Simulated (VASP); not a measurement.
## Pt: workfunction calculation (part 1 of 2)

Pt (slab, 9 atoms in the cell), computed with Kohn-Sham DFT of a periodic cell, PBEsol, VASP PAW PBE potentials, recommended, no spin polarisation (VASP 6.6.1).

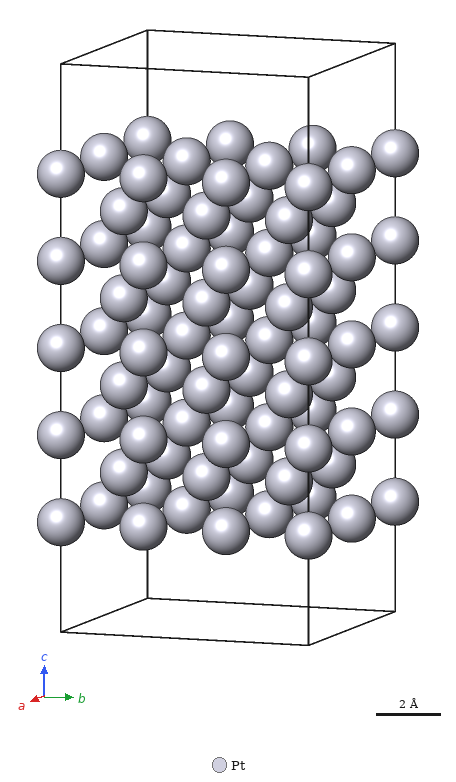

Figure 1. The input geometry (spheres-only view of the 2 × 3 repeat of the cell, with the vacuum cut short, seen slightly off an axis).

Results in brief

| quantity | value |
| --- | --- |
| outcome | converged |
| electrons treated | 90 |
| free energy | −59.3235 eV |
| Fermi energy of the self-consistent step | 2.697 eV |
| gap on the k-point mesh | none (metallic) |
| largest force (length of the vector) | 1.075 eV/Å |
| hardware | 1 thread of AMD EPYC (Zen 5), 450 GiB of memory available, shared host |
| wall time | 12 min |
| peak memory | 0.55 GiB |

Spin–orbit coupling is left out, which matters for Pt.

INCAR
```
SYSTEM = Pt
PREC = Accurate
ENCUT = 520
EDIFF = 1E-6
ISMEAR = 0
SIGMA = 0.1
LREAL = .FALSE.
LASPH = .TRUE.
NELM = 100
ALGO = Normal
ISIF = 2
LWAVE = .FALSE.
LCHARG = .TRUE.
GGA = PS
LELF = .TRUE.
LVHAR = .TRUE.
LVACPOTAV = .TRUE.
```

KPOINTS
```
regular mesh
0
G
  12 8 1
  0 0 0
```

POSCAR
```
Pt
1.0
    3.9240000000      0.0000000000      0.0000000000
    0.0000000000      2.7746870094      0.0000000000
    0.0000000000      0.0000000000     25.0987480375
Pt
9
Direct
    0.0000000000      0.0000000000      0.2788983733
    0.5000000000      0.5000000000      0.3341737800
    0.0000000000      0.0000000000      0.3894491867
    0.5000000000      0.5000000000      0.4447245933
    0.0000000000      0.0000000000      0.5000000000
    0.5000000000      0.5000000000      0.5552754067
    0.0000000000      0.0000000000      0.6105508133
    0.5000000000      0.5000000000      0.6658262200
    0.0000000000      0.0000000000      0.7211016267
```

Command:
```bash
cat potpaw_PBE.64/Pt/POTCAR > POTCAR
mpirun -np 1 vasp_std > vasp.out
```

OSZICAR
```
N       E                     dE             d eps       ncg     rms          rms(c)
DAV:   1     0.606221438557E+03    0.60622E+03   -0.42828E+04  3780   0.149E+03
DAV:   2    -0.276920624078E+02   -0.63391E+03   -0.59783E+03  4432   0.308E+02
DAV:   3    -0.620151067526E+02   -0.34323E+02   -0.31299E+02  4674   0.631E+01
DAV:   4    -0.634442828132E+02   -0.14292E+01   -0.13724E+01  4692   0.124E+01
DAV:   5    -0.635011004577E+02   -0.56818E-01   -0.55665E-01  5026   0.231E+00    0.352E+01
DAV:   6    -0.673447109952E+02   -0.38436E+01   -0.32578E+01  4342   0.323E+01    0.361E+01
DAV:   7    -0.665160270954E+02    0.82868E+00   -0.63409E+01  4686   0.443E+01    0.233E+01
DAV:   8    -0.701984273610E+02   -0.36824E+01   -0.47205E+01  4354   0.421E+01    0.271E+01
DAV:   9    -0.608752816057E+02    0.93231E+01   -0.10600E+01  4270   0.242E+01    0.985E+00
DAV:  10    -0.598116579840E+02    0.10636E+01   -0.99088E+00  4378   0.187E+01    0.871E+00
DAV:  11    -0.594072822981E+02    0.40438E+00   -0.14314E+00  4286   0.700E+00    0.420E+00
DAV:  12    -0.593466034977E+02    0.60679E-01   -0.40085E-01  4336   0.397E+00    0.218E+00
DAV:  13    -0.593702863061E+02   -0.23683E-01   -0.17413E-01  4302   0.251E+00    0.207E+00
DAV:  14    -0.593323822257E+02    0.37904E-01   -0.71205E-02  4106   0.179E+00    0.800E-01
DAV:  15    -0.593293698876E+02    0.30123E-02   -0.43543E-02  4402   0.106E+00    0.919E-01
DAV:  16    -0.593241709361E+02    0.51990E-02   -0.14094E-02  4272   0.604E-01    0.247E-01
DAV:  17    -0.593236831080E+02    0.48783E-03   -0.10040E-03  4524   0.175E-01    0.164E-01
DAV:  18    -0.593235263557E+02    0.15675E-03   -0.34857E-04  4782   0.827E-02    0.795E-02
DAV:  19    -0.593234462281E+02    0.80128E-04   -0.13730E-04  4434   0.666E-02    0.305E-02
DAV:  20    -0.593234468536E+02   -0.62554E-06   -0.36116E-05  4518   0.303E-02    0.179E-02
DAV:  21    -0.593234539446E+02   -0.70910E-05   -0.59857E-06  3160   0.144E-02    0.691E-03
DAV:  22    -0.593234605972E+02   -0.66526E-05   -0.42215E-06  3054   0.652E-03    0.104E-02
DAV:  23    -0.593234800927E+02   -0.19496E-04   -0.21405E-06  2830   0.576E-03    0.111E-02
DAV:  24    -0.593234988848E+02   -0.18792E-04   -0.59330E-06  2858   0.122E-02    0.372E-03
DAV:  25    -0.593235033852E+02   -0.45003E-05   -0.51579E-07  2236   0.366E-03    0.385E-03
DAV:  26    -0.593235146627E+02   -0.11277E-04   -0.13595E-06  2294   0.527E-03    0.561E-03
DAV:  27    -0.593235165111E+02   -0.18484E-05   -0.14508E-07  2130   0.170E-03    0.372E-03
DAV:  28    -0.593235184764E+02   -0.19653E-05   -0.22653E-07  2146   0.223E-03    0.112E-03
DAV:  29    -0.593235189114E+02   -0.43502E-06   -0.30821E-08  2094   0.667E-04
   1 F= -.59323519E+02 E0= -.59272817E+02  d E =-.101403E+00
```

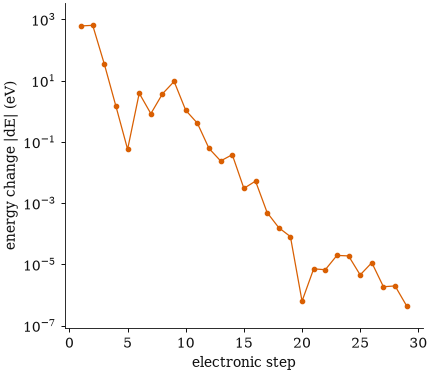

Figure 2. Convergence of the self-consistent field: energy change |dE| against the electronic step. It takes 29 electronic steps. The density is held fixed in the first few steps, and dE rises again when its update begins.

Parts of OUTCAR
```
SYSTEM = Pt
   PREC = Accurate
   ENCUT = 520
   EDIFF = 1E-6
   ISMEAR = 0
   LREAL = .FALSE.
   LASPH = .TRUE.
   NELM = 100
   ISIF = 2
   GGA = PS

 ion  position               nearest neighbor table
   1  0.000  0.000  0.279-   2 2.77   2 2.77   2 2.77   2 2.77   3 2.77
   2  0.500  0.500  0.334-   4 2.77   3 2.77   1 2.77   1 2.77   3 2.77   1 2.77   3 2.77   1 2.77
                             3 2.77
   3  0.000  0.000  0.389-   5 2.77   4 2.77   4 2.77   4 2.77   4 2.77   2 2.77   2 2.77   2 2.77
                             2 2.77   1 2.77
   4  0.500  0.500  0.445-   2 2.77   3 2.77   3 2.77   3 2.77   3 2.77   5 2.77   5 2.77   5 2.77
                             5 2.77   6 2.77
   5  0.000  0.000  0.500-   3 2.77   7 2.77   6 2.77   4 2.77   4 2.77   6 2.77   4 2.77   6 2.77
                             4 2.77   6 2.77
   6  0.500  0.500  0.555-   8 2.77   7 2.77   7 2.77   7 2.77   7 2.77   5 2.77   5 2.77   5 2.77
                             5 2.77   4 2.77
   7  0.000  0.000  0.611-   5 2.77   6 2.77   6 2.77   6 2.77   6 2.77   8 2.77   8 2.77   8 2.77
                             8 2.77   9 2.77
   8  0.500  0.500  0.666-   6 2.77   7 2.77   9 2.77   7 2.77   9 2.77   7 2.77   9 2.77   7 2.77
                             9 2.77
   9  0.000  0.000  0.721-   8 2.77   8 2.77   8 2.77   8 2.77   7 2.77

  LATTYP: Found a simple orthorhombic cell.
 ALAT       =     2.7746870094
 B/A-ratio  =     1.4142135624
 C/A-ratio  =     9.0456141368

  Lattice vectors:

 A1 = (   0.0000000000,  -2.7746870094,   0.0000000000)
 A2 = (   3.9240000000,   0.0000000000,   0.0000000000)
 A3 = (   0.0000000000,   0.0000000000,  25.0987480375)

Analysis of symmetry for initial positions (statically):
=====================================================================
 Subroutine PRICEL returns:
 Original cell was already a primitive cell.

 Routine SETGRP: Setting up the symmetry group for a
 simple orthorhombic supercell.

 Subroutine GETGRP returns: Found  8 space group operations
 (whereof  8 operations were pure point group operations)
 out of a pool of  8 trial point group operations.

The static configuration has the point symmetry D_2h.

Analysis of symmetry for dynamics (positions and initial velocities):
=====================================================================
 Subroutine PRICEL returns:
 Original cell was already a primitive cell.

 Routine SETGRP: Setting up the symmetry group for a
 simple orthorhombic supercell.

 Subroutine GETGRP returns: Found  8 space group operations
 (whereof  8 operations were pure point group operations)
 out of a pool of  8 trial point group operations.

The dynamic configuration has the point symmetry D_2h.

 Subroutine INISYM returns: Found  8 space group operations
 (whereof  8 operations are pure point group operations),
 and found     1 'primitive' translations

----------------------------------------------------------------------------------------

                                     Primitive cell

  volume of cell :     273.2720

  direct lattice vectors                    reciprocal lattice vectors
     3.924000000  0.000000000  0.000000000     0.254841998  0.000000000  0.000000000
     0.000000000  2.774687009  0.000000000     0.000000000  0.360401010  0.000000000
     0.000000000  0.000000000 25.098748037     0.000000000  0.000000000  0.039842625

  length of vectors
     3.924000000  2.774687009 25.098748037     0.254841998  0.360401010  0.039842625

  position of ions in fractional coordinates (direct lattice)
     0.000000000  0.000000000  0.278898373
     0.500000000  0.500000000  0.334173780
     0.000000000  0.000000000  0.389449187
     0.500000000  0.500000000  0.444724593
     0.000000000  0.000000000  0.500000000
     0.500000000  0.500000000  0.555275407
     0.000000000  0.000000000  0.610550813
     0.500000000  0.500000000  0.665826220
     0.000000000  0.000000000  0.721101627

  ion indices of the primitive-cell ions
   primitive index   ion index
                 1           1
                 2           2
                 3           3
                 4           4
                 5           5
                 6           6
                 7           7
                 8           8
                 9           9

----------------------------------------------------------------------------------------

 KPOINTS: regular mesh

Automatic generation of k-mesh.
 Grid dimensions read from file:
 generate k-points for:   12    8    1

 Generating k-lattice:

  Cartesian coordinates                     Fractional coordinates (reciprocal lattice)
     0.021236833  0.000000000  0.000000000     0.083333333  0.000000000  0.000000000
     0.000000000  0.045050126  0.000000000     0.000000000  0.125000000  0.000000000
     0.000000000  0.000000000  0.039842625     0.000000000  0.000000000  1.000000000

  Length of vectors
     0.021236833  0.045050126  0.039842625

  Shift w.r.t. Gamma in fractional coordinates (k-lattice)
     0.000000000  0.000000000  0.000000000

 Subroutine IBZKPT returns following result:
 ===========================================

 Found     35 irreducible k-points:

 Following reciprocal coordinates:
            Coordinates               Weight
  0.000000  0.000000  0.000000      1.000000
  0.083333  0.000000  0.000000      2.000000
  0.166667  0.000000  0.000000      2.000000
  0.250000  0.000000  0.000000      2.000000
  0.333333  0.000000  0.000000      2.000000
  0.416667  0.000000  0.000000      2.000000
  0.500000  0.000000  0.000000      1.000000
  0.000000  0.125000  0.000000      2.000000
  0.083333  0.125000  0.000000      4.000000
  0.166667  0.125000  0.000000      4.000000
  0.250000  0.125000  0.000000      4.000000
  0.333333  0.125000  0.000000      4.000000
  0.416667  0.125000  0.000000      4.000000
  0.500000  0.125000  0.000000      2.000000
  0.000000  0.250000  0.000000      2.000000
  0.083333  0.250000  0.000000      4.000000
  0.166667  0.250000  0.000000      4.000000
  0.250000  0.250000  0.000000      4.000000
  0.333333  0.250000  0.000000      4.000000
  0.416667  0.250000  0.000000      4.000000
  0.500000  0.250000  0.000000      2.000000
  0.000000  0.375000  0.000000      2.000000
  0.083333  0.375000  0.000000      4.000000
  0.166667  0.375000  0.000000      4.000000
 [... further k-points ...]
   k-points           NKPTS =     35   k-points in BZ     NKDIM =     35   number of bands    NBANDS=     54
   number of dos      NEDOS =    301   number of ions     NIONS =      9
   total plane-waves  NPLWV = 138240
   dimension x,y,z NGX =    30 NGY =   24 NGZ =  192
   dimension x,y,z NGXF=    60 NGYF=   48 NGZF=  384
   ions per type =               9
   NGX,Y,Z   is equivalent  to a cutoff of  12.71, 14.38, 12.72 a.u.
   NGXF,Y,Z  is equivalent  to a cutoff of  25.42, 28.76, 25.43 a.u.
 SYSTEM =  Pt
   PREC   = accura    normal or accurate (medium, high low for compatibility)
   ISTART =      0    job   : 0-new  1-cont  2-samecut
   ICHARG =      2    charge: 1-file 2-atom 10-const
   ISPIN  =      1    spin polarized calculation?
   LNONCOLLINEAR =      F non collinear calculations
   LSORBIT =      F    spin-orbit coupling
   LASPH  =      T    aspherical Exc in radial PAW
   ENCUT  =  520.0 eV  38.22 Ry    6.18 a.u.   7.30  5.16 46.67*2*pi/ulx,y,z
   NELM   =    100;   NELMIN=  2; NELMDL= -5     # of ELM steps
   EDIFF  = 0.1E-05   stopping-criterion for ELM
   LREAL  =      F    real-space projection
   EDIFFG = 0.1E-04   stopping-criterion for IOM
   NSW    =      0    number of steps for IOM
   IBRION =     -1    ionic relax: 0-MD 1-quasi-New 2-CG
   NFREE  =      0    steps in history (QN), initial steepest desc. (CG)
   ISIF   =      2    stress and relaxation
   ISYM   =      2    0-nonsym 1-usesym 2-fastsym
   POTIM  = 0.5000    time-step for ionic-motion
   TEBEG  =    0.0;   TEEND  =   0.0 temperature during run
   PSTRESS=    0.0 pullay stress
   NELECT =      90.0000    total number of electrons
   NUPDOWN=      -1.0000    fix difference up-down
   EMIN   =  10.00;   EMAX   =-10.00  energy-range for DOS
   EFERMI =   0.00;   METHOD = LEGACY
   ISMEAR =     0;   SIGMA  =   0.10  broadening in eV -4-tet -1-fermi 0-gaus
   EFERMI_NEDOS =   21; number of points for ismear=-14 and -15
   IALGO  =     38    algorithm
   IMIX   =      4    mixing-type and parameters
     AMIX     =   0.40;   BMIX     =  1.00
     AMIX_MAG =   1.60;   BMIX_MAG =  1.00
  volume/ion in A,a.u.               =      30.36       204.90
  Fermi-wavevector in a.u.,A,eV,Ry     =   1.130552  2.136434 17.390265  1.278148
  Thomas-Fermi vector in A             =   2.267249
   LORBIT       =      0    0 simple, 1 ext, 2 COOP (PROOUT), +10 PAW based schemes
   GGA     = PS    functional components
   LHFCALC =     F    Hartree Fock is set to
   AEXX    =    0.0000 exact exchange contribution
   IVDW    =     0    specifies the selected vdW correction
   LEPSILON=     F    determine dielectric tensor
   LRPA    =     F    only Hartree local field effects (RPA)
 non-spin polarized calculation
 Gauss-broadening in eV      SIGMA  =   0.10
  energy-cutoff  :      520.00
  volume of cell :      273.27
 maximum number of plane-waves:      7428
 NGX is ok and might be reduce to    30
   NGX = 15   NGY = 11   NGZ = 93

 number of electron      90.0000000 magnetization

 Free energy of the ion-electron system (eV)
  ---------------------------------------------------
  ext. energy  EPLUGINS =         0.00000000
  ---------------------------------------------------
  free energy    TOTEN  =       -59.32351891 eV

  energy without entropy =      -59.22211603  energy(sigma->0) =      -59.27281747

 E-fermi :   2.6974     XC(G=0):  -7.5782     alpha+bet : -8.2519

 val. band max:        2.6916537292   @ k =   0.4167   0.5000   0.0000
 cond. band min:       2.6976551004   @ k =   0.0833   0.0000   0.0000
 fundamental gap:      0.0060013712
 Fermi energy:         2.6973550201
```
